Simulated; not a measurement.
## Electronic structure of OSeSi (SMILES [O+]1=[Si-][Se]1) in real space

Input

```
crystal:
  periodic: [false, false, false]
  atoms:
    - {symbol: O, position_ang: [-0.230281, -2.002740, 0.596948]}
    - {symbol: Se, position_ang: [1.198451, -1.622857, 1.935010]}
    - {symbol: Si, position_ang: [1.160974, -2.405704, -0.202702]}
basis:
  gaussian: {orbitals: def2-TZVPD}
output: {forces: true, orbitals: {seedname: orbitals}}
hamiltonian: {xc: pbe0}
```

Launched as:

```sh
dft run input.yaml --threads 1 --pin off --max-ram 2610MiB --events-out events.jsonl --progress --plain --runs-dir runs
```

Geometry: PBE0-D3(BJ)/pcseg-1.

Level of theory: isolated molecule in a Gaussian basis; Kohn-Sham density functional theory, functional PBE0.

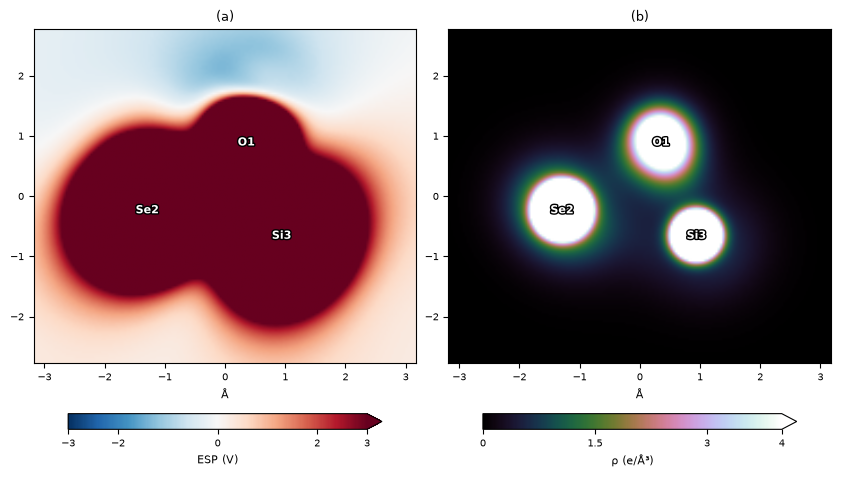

Figure 1. (a) molecular electrostatic potential; (b) electron density on the molecular plane.

> Interpret the plot.

The plane passes through O, Se and Si nuclei. Si–O (1.65 Å): ρ is about 1.2 e/Å³ halfway. Se–O (1.99 Å): ρ is about 0.76 e/Å³ halfway. Si–Se (2.28 Å): ρ at the midpoint is about 0.61 e/Å³, with its minimum of 0.54 e/Å³ about 0.8 Å from Si. In this plane, outside the dense part of the molecule, the potential is most negative (−1.3 V) near O1.

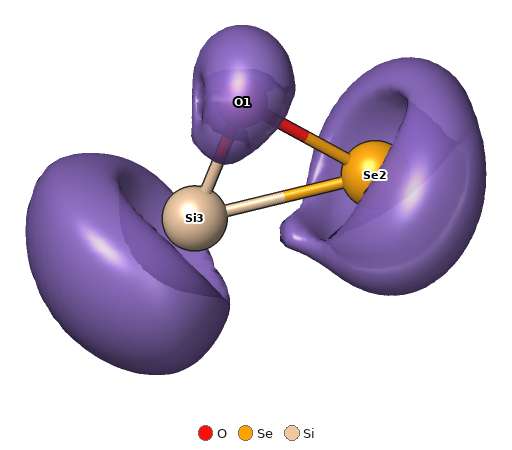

Figure 2. Isosurface of the electron localisation function at 0.8 (purple), seen at a tilt. Only the valence region is drawn (cores and ρ < 0.01 e/Å³ removed).

> Identify the bonds, lone pairs and shells in this picture.

The ELF exceeds this value in one lobe on Si, pointing away from the bonds (lone pairs), one region wrapped around O (its lone pairs, merged into a ring or cap) and one region wrapped around Se (its valence shell). Along the contacts the grid gives the following. Si–O (1.65 Å): the ELF peaks at about 0.85 between the atoms; a shared but strongly polarised pair. Se–O (1.99 Å): the ELF peaks at about 0.75 in the valence shell of O, 0.6 Å from its nucleus, and is about 0.50 at the midpoint.

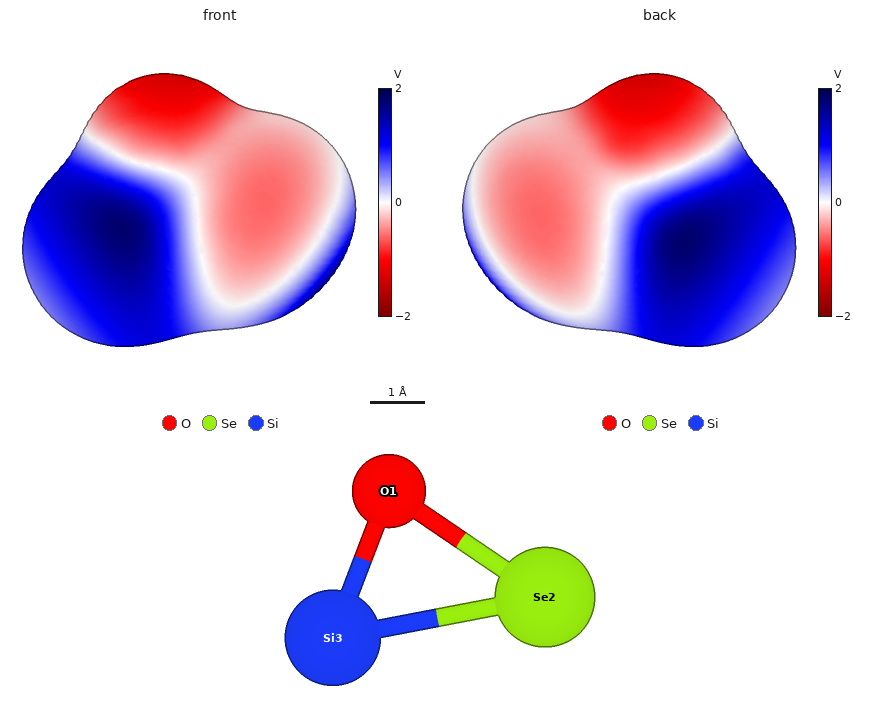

Figure 3. The molecular electrostatic potential painted on the density surface at 0.002 e/bohr³, seen from the front and from behind; red is negative and blue positive. The bare structure is drawn below in the same view.

> Which sites attract a positive test charge, and which a negative one?

A positive charge is drawn to the negative regions and a negative charge to the positive ones. The most negative region (about −1.2 V, or −28 kcal/mol for a unit charge) lies over O1, the most positive (about +1.8 V, or +42 kcal/mol for a unit charge) over Si3. O1 is a likely acceptor of a hydrogen bond.

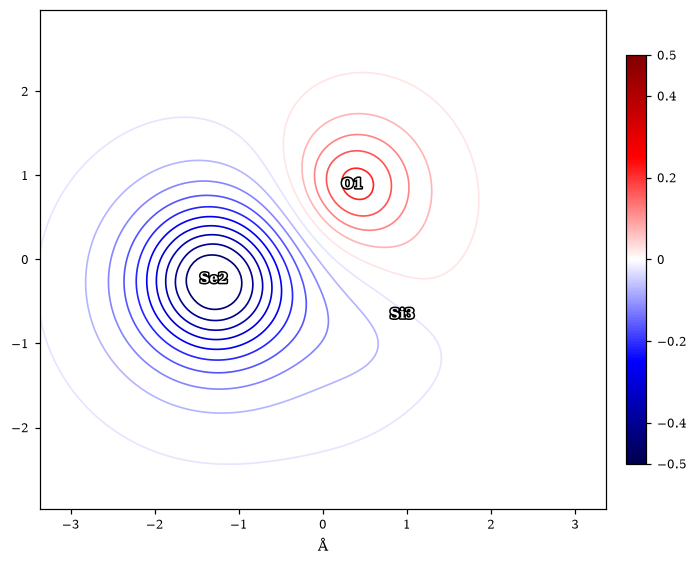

Figure 4. The HOMO on a plane 0.8 Å above the molecular plane (values in Å⁻³ᐟ²; the overall sign is arbitrary).

> Describe this orbital and give its energy.

It lies mainly on Se2 (about 75 %) and O1 (about 15 %); it changes sign across the molecular plane (π type); π-antibonding (a node) across O1–Si3. Its energy is −6.78 eV.

The run behind this (3 atoms in its input) took 2.7 s on one thread of Intel Xeon 6975P-C (Granite Rapids). The host was shared with other jobs. The program was a development build.
